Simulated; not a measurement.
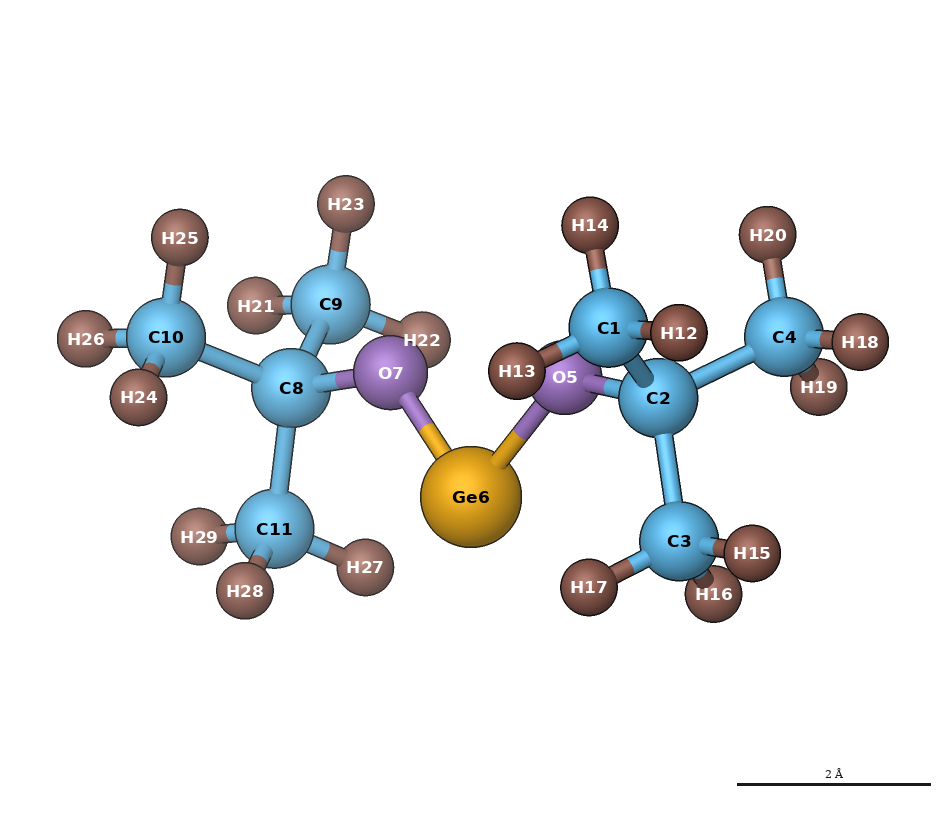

The atoms are numbered. The computed structure is the end point of a PBE-D4/def2-SVP optimisation. No frequency run is at hand to confirm it as a minimum.

Which atoms are bonded, and how long are the bonds? Leave out bonds to hydrogen.

| bond | length (Å) |
| --- | --- |
| C1–C2 | 1.537 |
| C2–C3 | 1.537 |
| C2–C4 | 1.537 |
| C2–O5 | 1.433 |
| O5–Ge6 | 1.816 |
| Ge6–O7 | 1.816 |
| O7–C8 | 1.433 |
| C8–C9 | 1.536 |
| C8–C10 | 1.538 |
| C8–C11 | 1.538 |

Time and hardware: the calculation behind this (29 atoms in its input) took 21 s of wall time on one NVIDIA H100 GPU, with 11 threads of AMD EPYC 7R13. The host was shared, and the program was a development build.
